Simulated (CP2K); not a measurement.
Consider maleimide at its PBE geometry (Å).

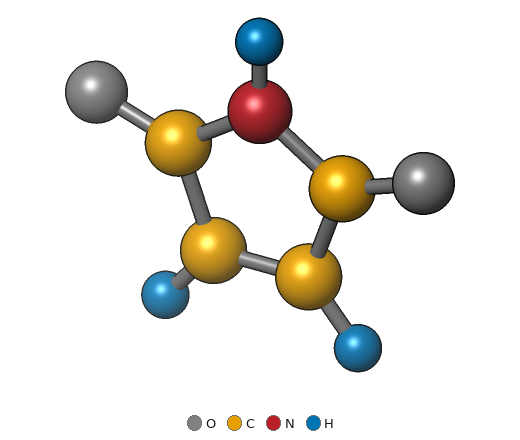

The molecule (oxygen grey, carbon orange, nitrogen red, hydrogen blue).

```xyz
10

O     2.4157   -0.3581    0.1300
C     1.2071   -0.1874    0.0644
N     0.5442    1.0459    0.1294
C    -0.8442    0.8840    0.0209
O    -1.6755    1.7791    0.0412
C    -1.0653   -0.5945   -0.1226
C     0.1235   -1.2167   -0.0981
H     1.0105    1.9408    0.2374
H    -2.0613   -1.0160   -0.2260
H     0.3454   -2.2771   -0.1766
```

Method: CP2K XAS_TDP, all-electron GAPW, PBEh(45%), aug-cc-pVDZ, TDA, GW2X-corrected core level, no relativity.

Question: Predict the bright core excitations at the N K edge.

Leading lines: N3 404.17 eV. The leading line of an atom is its first one with 35 % of the strongest within 2.5 eV of its lowest line over the strength cut. Core ionisation energies at this level: N3 407.15 eV.

The first six lines of each atom with a strength over 0.0015:

```csv
atom,energy (eV),states,"strength, one atom",above the computed threshold
N3 (bonded to 2 C and H),404.17,1,0.0289,
,404.50,1,0.0150,
,405.77,1,0.0055,
,406.63,1,0.0030,
,406.81,1,0.0112,
,407.87,1,0.0026,yes
```

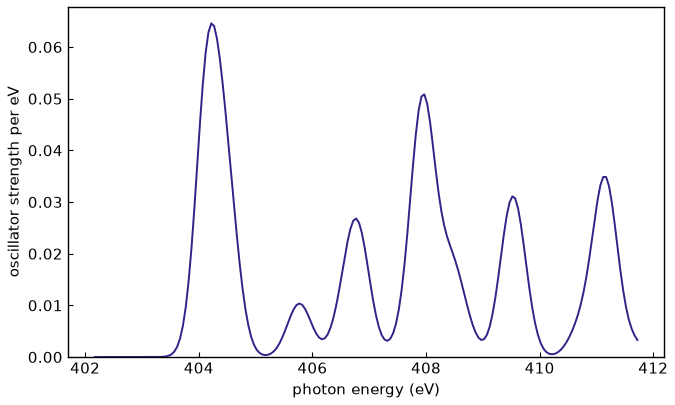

All atoms added, broadened by 0.5 eV.

Lines are vertical, at one geometry, with no vibrational structure. GW2X ionisation energies and lines can be off by 1 to 2 eV either way, and a good line position may hide errors that cancel. These values hold no scalar relativity, about 0.2 eV for N 1s. Rydberg lines, and the discretised continuum above threshold, depend on the basis and the box.

Measured cost: 22 s on 2 threads of Arm Neoverse V2, shared host (CP2K, core-level spectrum, PBEh(45%), all-electron, C4H3NO2, 10 atoms, basis aug-cc-pVDZ).

[Banner, clock and machine lines of the logs are left out without a mark of their own.]

[Logs are printed without paths, hosts, clocks, repeated set-up lines and the standing remarks that a program may print on its own settings, such as how far it seeks lower states.]

[Hosts, paths, dates, database ids (printed as entryN), source tags and the programs' standing remarks are cut or masked in the printed files.]
